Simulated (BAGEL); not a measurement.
# ROHF/def2-TZVPPD (density fitting with cc-pvqz-jkfit) run of SiH (SMILES [SiH])

What is the vertical doublet–quartet gap of SiH at ROHF/def2-TZVPPD (density fitting with cc-pvqz-jkfit)? 

Program for the calculation: BAGEL 1.2.2.

9 further runs of the same task are left out: 2 that didn't finish, 7 set aside as unsound or not needed.

## (1) Starting point

SiH: 2 atoms, total charge 0, spin state doublet. As SMILES, `[SiH]`. The coordinates come from a PBE0-D4/def2-TZVP relaxation.

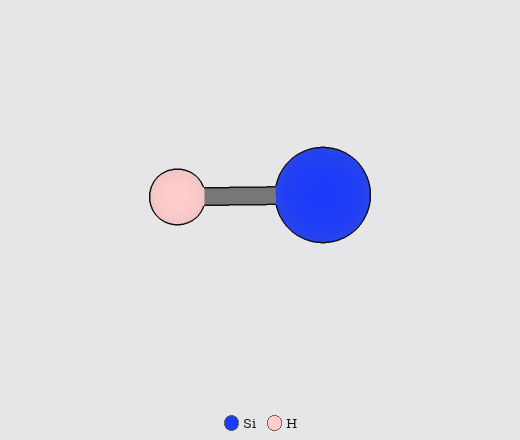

The structure, seen from a chosen angle (silicon blue, hydrogen pink).

## (2) A single-point energy at ROHF/def2-TZVPPD (density fitting with cc-pvqz-jkfit)

input.json

```json
{ "bagel": [

{
  "title": "molecule",
  "basis": "def2-tzvppd.json",
  "df_basis": "cc-pvqz-jkfit",
  "angstrom": "true",
  "geometry": [
    { "atom": "Si", "xyz": [    0.000000,    0.000000,   -0.007580 ] },
    { "atom": "H", "xyz": [    0.000000,    0.000000,    1.524140 ] }
  ]
},
{
  "title": "rohf",
  "nopen": 1
},
{
  "title": "print",
  "file": "orbitals.molden",
  "orbitals": "true"
}

]}
```

The basis set def2-TZVPPD is read from a file made from the Basis Set Exchange's data (not shown).

The run is started by

```console
$ BAGEL_NUM_THREADS=1 BAGEL input.json > input.out
```

The log of the run:

```text
* using 1 threads per process

  ===============================================================
  ===============================================================

  *** Geometry ***

  { "atom" : "Si", "xyz" : [      0.000000,      0.000000,     -0.014324 ] },
  { "atom" : "H", "xyz" : [      0.000000,      0.000000,      2.880207 ] },

  Number of auxiliary basis functions:      199

  Since a DF basis is specified, we compute 2- and 3-index integrals:
    o Being stored without compression. Storage requirement is 0.007 GB

  Number of basis functions:       65
  Number of electrons      :       15

    * METHOD: MOLECULE                             0.03

  *** Open-shell HF ***

  === Nuclear Repulsion ===
     4.8367070675

      * DIIS with orbital gradients will be used.

  === ROHF iteration (def2-tzvppd.json) ===
      0       -289.41229669          0.01225773           0.01
      1       -289.42746695          0.00381861           0.01
      2       -289.42902162          0.00126643           0.01
      3       -289.42927560          0.00022481           0.01
      4       -289.42928236          0.00008136           0.01
      5       -289.42928352          0.00001920           0.01
      6       -289.42928341          0.00000495           0.01
      7       -289.42928341          0.00000150           0.01
      8       -289.42928342          0.00000020           0.01
      9       -289.42928343          0.00000003           0.01
     10       -289.42928343          0.00000001           0.01
    * SCF iteration converged.

    * S^2 (ROHF) is 0.7500

    * Permanent dipole moment:
           (    0.000000,     0.000000,    -0.082354) a.u.

    * METHOD: ROHF                                 0.13

    * METHOD: PRINT                                0.01

  ===============================================================
```

Run time: 0.32 s. Hardware: 1 thread of Arm Neoverse V2, shared host.

## (3) The quartet, same level

calc.json

```json
{ "bagel": [

{
  "title": "molecule",
  "basis": "def2-tzvppd.json",
  "df_basis": "cc-pvqz-jkfit",
  "angstrom": true,
  "geometry": [
    { "atom": "Si", "xyz": [    0.000000,    0.000000,   -0.007580 ] },
    { "atom": "H", "xyz": [    0.000000,    0.000000,    1.524140 ] }
  ]
},
{ "title": "rohf", "nopen": 3 },
{ "title": "print", "file": "orbitals.molden", "orbitals": true }

]}
```

The basis set def2-TZVPPD is read from a file made from the Basis Set Exchange's data (not shown).

The run is started by

```console
$ BAGEL_NUM_THREADS=1 BAGEL calc.json > calc.out
```

The log of the run:

```text
* using 1 threads per process

  ===============================================================
  ===============================================================

  *** Geometry ***

  { "atom" : "Si", "xyz" : [      0.000000,      0.000000,     -0.014324 ] },
  { "atom" : "H", "xyz" : [      0.000000,      0.000000,      2.880207 ] },

  Number of auxiliary basis functions:      199

  Since a DF basis is specified, we compute 2- and 3-index integrals:
    o Being stored without compression. Storage requirement is 0.007 GB

  Number of basis functions:       65
  Number of electrons      :       15

    * METHOD: MOLECULE                             0.03

  *** Open-shell HF ***

  === Nuclear Repulsion ===
     4.8367070675

      * DIIS with orbital gradients will be used.

  === ROHF iteration (def2-tzvppd.json) ===
      0       -289.35869289          0.01232902           0.01
      1       -289.38277056          0.00565557           0.01
      2       -289.38952001          0.00392835           0.01
      3       -289.39444773          0.00219772           0.01
      4       -289.39616767          0.00063739           0.01
      5       -289.39643229          0.00014973           0.01
      6       -289.39646553          0.00004483           0.01
      7       -289.39647262          0.00001468           0.01
      8       -289.39647259          0.00000179           0.01
      9       -289.39647305          0.00000057           0.01
     10       -289.39647307          0.00000030           0.01
     11       -289.39647307          0.00000005           0.01
     12       -289.39647304          0.00000001           0.01
     13       -289.39647304          0.00000000           0.01
    * SCF iteration converged.

    * S^2 (ROHF) is 3.7500

    * Permanent dipole moment:
           (    0.000000,     0.000000,     0.066148) a.u.

    * METHOD: ROHF                                 0.15

    * METHOD: PRINT                                0.01

  ===============================================================
```

Run time: 0.34 s. Hardware: 1 thread of Arm Neoverse V2, shared host.

## (4) Outcome

Level: ROHF/def2-TZVPPD (density fitting with cc-pvqz-jkfit).

```
                                        quantity          value
                           doublet: total energy  -289.42928 Eh
                          doublet: dipole moment         0.21 D
                                   doublet: ⟨S²⟩          0.750
                           quartet: total energy  -289.39647 Eh
                          quartet: dipole moment         0.17 D
                                   quartet: ⟨S²⟩          3.750
vertical energy of the quartet above the doublet       0.893 eV
```

What this shows: At this shape the quartet lies 0.89 eV (20.6 kcal/mol) above the doublet.
